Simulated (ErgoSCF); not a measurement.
# GaH2 (SMILES [GaH2]) at 5 levels

Aim: a comparison of 5 runs (UHF/6-31G**, UHF/def2-SVP, UPBE/3-21G, UPBE0/def2-SVP, USVWN5/def2-TZVP) of GaH2. 

The results are computed with ErgoSCF 3.8.

2 further runs of the same task are left out: 2 that didn't finish.

### 1 Starting point

The species is GaH2 (3 atoms), meant as a doublet with charge 0. As SMILES, `[GaH2]`. The shape comes from GFN2-xTB, which is rough for such elements, and wasn't checked as a minimum.

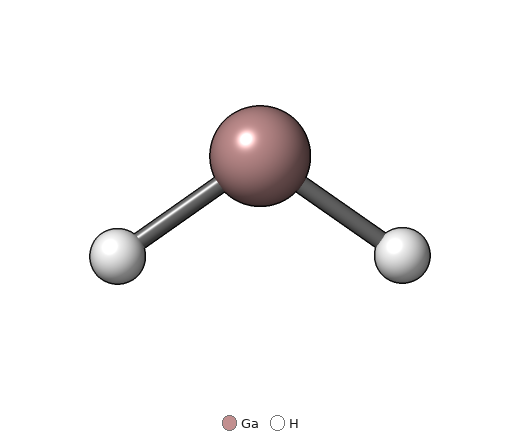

Viewed from a chosen angle; gallium pink, hydrogen white.

### 2 A single-point energy at UHF/6-31G(d,p) (spherical functions) (run 1)

File ergo.in:

```
set_nthreads("env")
molecule_inline Angstrom
Ga      -0.545290       0.319030      -0.303200
H        0.808100       1.175910       0.588180
H       -0.262810      -1.494950      -0.284980
EOF
spin_polarization = 1
scf.max_number_of_iterations = 120
tmpdir = "."
charge = 0
basis = "6-31G**"
scf.use_diagonalization = 1
scf.output_mulliken_pop = 1
run "HF"
```

The basis set 6-31G** is read from a file made from the Basis Set Exchange's data (not shown).

The run is started by

```sh
$ ergo ergo.in
```

Output:

```text
[...]
INSC SCF_general constructor, number of basis functions: 42
[...]
INSC Energy   1 =      -1070.88245920937
[...]
INDE E_LUMO =          0.00956130766
[...]
INSC Energy  20 =      -1924.05459172001  ( diff     -0.000000000037744 )
[...]
RESC CONVERGED after  20 iterations.
RESC FINAL ENERGY:      -1924.05459172001
RESC FINAL <S2> =          0.77240364496
[...]
INSC SCF: dipole_moment_x [atomic units] =      -0.37596965
INSC SCF: dipole_moment_y [atomic units] =       0.22225836
INSC SCF: dipole_moment_z [atomic units] =      -0.20885925
[...]
```

It took 11 s on 1 thread of Arm Neoverse V2, shared host; peak memory 0.26 GiB.

### 3 The energy at UHF/def2-SVP (run 2)

File geom.xyz:

```xyz
3

Ga    -0.545290     0.319030    -0.303200
H      0.808100     1.175910     0.588180
H     -0.262810    -1.494950    -0.284980
```

File run.inp:

```
# GaH2, HF
set_nthreads(1)
molecule "geom.xyz"
spin_polarization = 1
basis = "def2-SVP"
tmpdir = "."
scf.output_mulliken_pop = 1
scf.use_diagonalization = 1
scf.max_number_of_iterations = 120
run "HF"
```

The basis set def2-SVP is read from a file made from the Basis Set Exchange's data (not shown).

The run is started by

```sh
$ ergo run.inp
```

Output:

```text
[...]
INSC SCF_general constructor, number of basis functions: 42
[...]
INSC Energy   1 =      -1078.09429463118
[...]
INDE E_LUMO =          0.01102814095
[...]
INSC Energy  21 =      -1924.08875612160  ( diff     -0.000000000009095 )
[...]
RESC CONVERGED after  21 iterations.
RESC FINAL ENERGY:      -1924.08875612160
RESC FINAL <S2> =          0.77201663143
[...]
INSC SCF: dipole_moment_x [atomic units] =      -0.42318393
INSC SCF: dipole_moment_y [atomic units] =       0.24981389
INSC SCF: dipole_moment_z [atomic units] =      -0.23511775
[...]
```

It took 9.9 s on 1 thread of Arm Neoverse V2, shared host; peak memory 0.26 GiB.

Runs 3 to 4 aren't shown in full; the table further down has their settings and results.

### 4 The energy at USVWN5/def2-TZVP (run 5)

File ergo.in:

```
set_nthreads("env")
molecule_inline Angstrom
Ga -0.545290 0.319030 -0.303200
H  0.808100 1.175910 0.588180
H  -0.262810 -1.494950 -0.284980
EOF
basis = "def2-TZVP"
scf.use_diagonalization = 1
XC.angint = 41
scf.max_number_of_iterations = 120
XC.sparse_mode = 0
spin_polarization = 1
tmpdir = "."
scf.output_mulliken_pop = 1
XC.radint = 1e-11
run "SVWN5"
```

The basis set def2-TZVP is read from a file made from the Basis Set Exchange's data (not shown).

The run is started by

```sh
$ ergo ergo.in
```

Output:

```text
[...]
INSC SCF_general constructor, number of basis functions: 60
[...]
INSC Energy   1 =       -881.78821867775
[...]
INDE E_LUMO =         -0.15708437371
[...]
INSC Energy  23 =      -1922.92211798740  ( diff     -0.000000000013870 )
[...]
RESC CONVERGED after  23 iterations.
RESC FINAL ENERGY:      -1922.92211798740
RESC FINAL <S2> =          0.75183357105
[...]
INSC SCF: dipole_moment_x [atomic units] =      -0.28352694
INSC SCF: dipole_moment_y [atomic units] =       0.16762174
INSC SCF: dipole_moment_z [atomic units] =      -0.15750434
[...]
```

It took 13 s on 1 thread of Arm Neoverse V2, shared host; peak memory 0.26 GiB.

### 5 Overview of the runs

| run | level | integration grid | radint | energy (Eh) | dipole moment (D) | ⟨S²⟩ | wall time |
| --- | --- | --- | --- | --- | --- | --- | --- |
| 1 | UHF/6-31G** (spherical functions) | – | – | -1924.054592 | 1.23 | 0.772 | 11 s |
| 2 | UHF/def2-SVP | – | – | -1924.088756 | 1.38 | 0.772 | 9.9 s |
| 3 | UPBE/3-21G | Turbo | 1e-11 | -1916.173153 | 0.83 | 0.752 | 2.2 s |
| 4 | UPBE0/def2-SVP | Turbo | 1e-11 | -1925.463478 | 1.05 | 0.756 | 11 s |
| 5 | USVWN5/def2-TZVP | Turbo | 1e-11 | -1922.922118 | 0.93 | 0.752 | 13 s |

### 6 Summary of results

| quantity | value |
| --- | --- |
| run 5: total energy | -1922.92212 Eh |
| run 5: dipole moment | 0.93 D |
| run 5: ⟨S²⟩ | 0.752 |

In words: The dipole moment (its size) runs from 0.83 D (UPBE/3-21G) to 1.38 D (UHF/def2-SVP). The two ends differ in method and basis. Totals of different functionals can't be ranked against each other. All runs together took 47 s, the longest 13 s.
